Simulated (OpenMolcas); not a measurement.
**Single-point calculation of C$_{2}$H$_{2}$FSi (charge −1) (part 1 of 2)**

- system: C$_{2}$H$_{2}$FSi, charge −1, SMILES C#C[SiH-]F
- method: SOS-MP2/ANO-RCC-MB, RHF, DKH2, in an applied electric field (OpenMolcas 26.06)

The geometry comes from this level: GFN2-xTB.

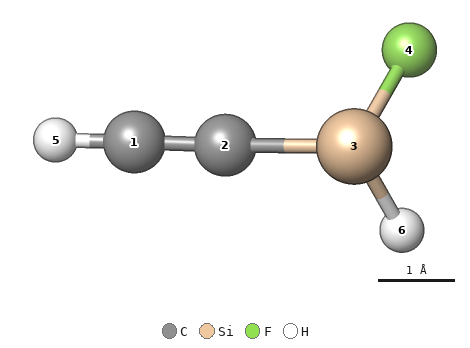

**Figure 1.** The input geometry (ball-and-stick view, seen at a tilt; atoms are numbered from 1 in the order of the input). Bond lengths as drawn: C–C 1.21 Å, C–H 1.06 Å, C–Si 1.87 Å, F–Si 1.73 Å and H–Si 1.52 Å.

**Input**
```
* C2H2FSi SOS-MP2
>>> EXPORT MOLCAS_PRINT=2

&GATEWAY
  Coord=geom.xyz
  Basis=ANO-RCC-MB
  Group=NoSym
  RICD
  CDThreshold=1e-06

&SEWARD

&FFPT
  Dipole
  Y 0.005

&SCF
  Charge=-1
  Iterations=78
  Core
  PrOrbitals=1 1

&MBPT2
  SOSMP2
  Frozen=8
```

**File geom.xyz**
```
6

C      1.111270    -0.445760    -1.230420
C      0.327710    -0.094560    -0.377550
Si    -0.326790     0.561260     1.245330
F     -1.396830    -0.723260     1.675750
H      1.713780    -0.774250    -2.040660
H     -1.429140     1.476570     0.727570
```

Machine: 1 thread of Arm Neoverse V1, 24 GiB of memory available, shared host.

Launch command:
```bash
export MOLCAS_MEM=300
pymolcas calc.input > calc.log
```

**Log**
```
--- Start Module: gateway ---

                                              &GATEWAY

                       available to each process: 300 MB of memory, 1 thread

++    Symmetry information:
      ---------------------

                    Character Table for C1

                             E
                    a        1  x, y, xy, Rz, z, xz, Ry, yz, Rx, I
--

++    Basis set information:
      ----------------------

      Basis set label: C.ANO-RCC...2S1P.

      Electronic valence basis set:
      ------------------
      Associated Effective Charge   6.000000 au
      Associated Actual Charge      6.000000 au
      Nuclear Model: Point charge

      Shell  nPrim  nBasis  Cartesian Spherical Contaminant
         s      14       2        X
         p       9       1        X

      Basis set label: SI.ANO-RCC...3S2P.

      Electronic valence basis set:
      ------------------
      Associated Effective Charge  14.000000 au
      Associated Actual Charge     14.000000 au
      Nuclear Model: Point charge

      Shell  nPrim  nBasis  Cartesian Spherical Contaminant
         s      17       3        X
         p      12       2        X

      Basis set label: F.ANO-RCC...2S1P.

      Electronic valence basis set:
      ------------------
      Associated Effective Charge   9.000000 au
      Associated Actual Charge      9.000000 au
      Nuclear Model: Point charge

      Shell  nPrim  nBasis  Cartesian Spherical Contaminant
         s      14       2        X
         p       9       1        X

      Basis set label: H.ANO-RCC...1S.

      Electronic valence basis set:
      ------------------
      Associated Effective Charge   1.000000 au
      Associated Actual Charge      1.000000 au
      Nuclear Model: Point charge

      Shell  nPrim  nBasis  Cartesian Spherical Contaminant
         s       8       1        X
--

++    Molecular structure info:
      -------------------------

                    ************************************************
                    **** Cartesian Coordinates / bohr, angstrom ****
                    ************************************************

     Center  Label                x              y              z                     x              y              z
        1      C1               2.099996      -0.842364      -2.325157              1.111270      -0.445760      -1.230420
        2      C2               0.619282      -0.178693      -0.713466              0.327710      -0.094560      -0.377550
        3      SI3             -0.617544       1.060628       2.353333             -0.326790       0.561260       1.245330
        4      F4              -2.639626      -1.366763       3.166709             -1.396830      -0.723260       1.675750
        5      H5               3.238575      -1.463120      -3.856289              1.713780      -0.774250      -2.040660
        6      H6              -2.700683       2.790313       1.374908             -1.429140       1.476570       0.727570

                    ***************************************
                    *    InterNuclear Distances / bohr    *
                    ***************************************

               1 C1            2 C2            3 SI3           4 F4            5 H5            6 H6
    1 C1       0.000000
    2 C2       2.287033        0.000000
    3 SI3      5.735387        3.531417        0.000000
    4 F4       7.273211        5.204589        3.262304        0.000000
    5 H5       2.006506        4.288098        7.732939        9.158877        0.000000
    6 H6       7.066353        4.919194        2.878992        4.527202        8.985093        0.000000

                    *******************************************
                    *    InterNuclear Distances / angstrom    *
                    *******************************************

               1 C1            2 C2            3 SI3           4 F4            5 H5            6 H6
    1 C1       0.000000
    2 C2       1.210246        0.000000
    3 SI3      3.035036        1.868745        0.000000
    4 F4       3.848817        2.754150        1.726337        0.000000
    5 H5       1.061797        2.269164        4.092095        4.846669        0.000000
    6 H6       3.739353        2.603125        1.523497        2.395692        4.754707        0.000000

                    **************************************
                    *    Valence Bond Angles / degree    *
                    **************************************
                          Atom centers                 Phi
                      2 C2       1 C1       5 H5       174.22
--

            Nuclear Potential Energy            126.80978023 au

--- Stop Module: gateway /rc=_RC_ALL_IS_WELL_ ---

--- Start Module: seward ---

                                              &SEWARD

                       available to each process: 300 MB of memory, 1 thread

               SEWARD will generate:
                  Multipole Moment integrals up to order  2
                  Kinetic Energy integrals
                  Nuclear Attraction integrals (point charge)
                  One-Electron Hamiltonian integrals
                  Velocity integrals
                  Relativistic Douglas-Kroll-Hess integrals:
                    - Parametrization         : EXP
                    - DKH order of Hamiltonian: 2
                    - DKH order of Properties : 0
                         - multipole moment operators
                         - electric potential operators
                         - contact operators
                  Orbital angular momentum around ( -0.4693  -0.0988   1.1924 )
                  Velocity quadrupole around ( -0.4693  -0.0988   1.1924 )
                  Atomic mean-field integrals
                  RI decomposed two-electron repulsion integrals stored Cholesky style
                   - acCD auxiliary basis
                   - CD Threshold:   1.00E-06

                   Integrals are discarded if absolute value <: 1.00E-14
                   Integral cutoff threshold is set to       <: 1.00E-16

            Nuclear Potential Energy            126.80978023 au

      Basis set specifications :
      Symmetry species         a
      Basis functions           26

--- Stop Module: seward /rc=_RC_ALL_IS_WELL_ ---

--- Start Module: ffpt ---

                                               &FFPT

                       available to each process: 300 MB of memory, 1 thread

      Header of the ONEINT file:
      --------------------------

      Cartesian coordinates in angstrom:
      -----------------------------------------------------
      No.  Label        X            Y            Z
      -----------------------------------------------------
       1   C1         1.11127000  -0.44576000  -1.23042000
       2   C2         0.32771000  -0.09456000  -0.37755000
       3   SI3       -0.32679000   0.56126000   1.24533000
       4   F4        -1.39683000  -0.72326000   1.67575000
       5   H5         1.71378000  -0.77425000  -2.04066000
       6   H6        -1.42914000   1.47657000   0.72757000
      -----------------------------------------------------
      Nuclear repulsion energy =  126.80978023

      The following tasks will be executed:
      -------------------------------------

      FFPT    DIPO    COMP    COMP0   Y= 0.005000

--- Stop Module: ffpt /rc=_RC_ALL_IS_WELL_ ---

--- Start Module: scf ---

                                                &SCF

                       available to each process: 300 MB of memory, 1 thread

++    Input section:
      --------------

      Header of the integral files:

      Cartesian coordinates in angstrom:
      -----------------------------------------------------
      No.  Label        X            Y            Z
      -----------------------------------------------------
       1   C1         1.11127000  -0.44576000  -1.23042000
       2   C2         0.32771000  -0.09456000  -0.37755000
       3   SI3       -0.32679000   0.56126000   1.24533000
       4   F4        -1.39683000  -0.72326000   1.67575000
       5   H5         1.71378000  -0.77425000  -2.04066000
       6   H6        -1.42914000   1.47657000   0.72757000
      -----------------------------------------------------
      Nuclear repulsion energy =  126.81679400
--

++    Orbital specifications:
      -----------------------

      Symmetry species               1
                                     a
      Frozen orbitals                0
      Aufbau                        19
      Start temperature = 0.500
      End temperature   = 0.010
      Temperature Factor= 0.460
      Deleted orbitals               0
      Total number of orbitals      26
      Number of basis functions     26
--

      Molecular charge                          -1.000

++    Optimization specifications:
      ----------------------------

      SCF Algorithm: LK-RI/DF
      LK screening threshold:                     4.50E-02
      Local-Exchange (LK) algorithm.
       - the density matrix is decomposed
      The actual AO density is used
      Number of density matrices in core                 5
      Maximum number of NDDO SCF iterations             78
      Maximum number of HF SCF iterations               78
      Threshold for SCF energy change             1.00E-09
      Threshold for density matrix                1.00E-04
      Threshold for Fock matrix                   1.50E-04
      Threshold for linear dependence             1.00E-09
      Threshold at which DIIS is turned on        1.50E-01
      Maximum depth in the DIIS procedure                5
      Maximum depth in the BFGS Hessian update          30
      Threshold at which QNR/C2DIIS is turned on  7.50E-02
      Threshold for Norm(delta) (QNR/C2DIIS)      1.00E-03
      All orbitals punched on: SCFORB
--

      Starting vectors from core diagonalization

++ Convergence information
                                   SCF        iterations: Energy and convergence statistics
```

Time and hardware: the OpenMolcas run behind this (6 atoms in its input) took 2.5 s of wall time on one thread of Arm Neoverse V1. The machine was shared with other jobs.
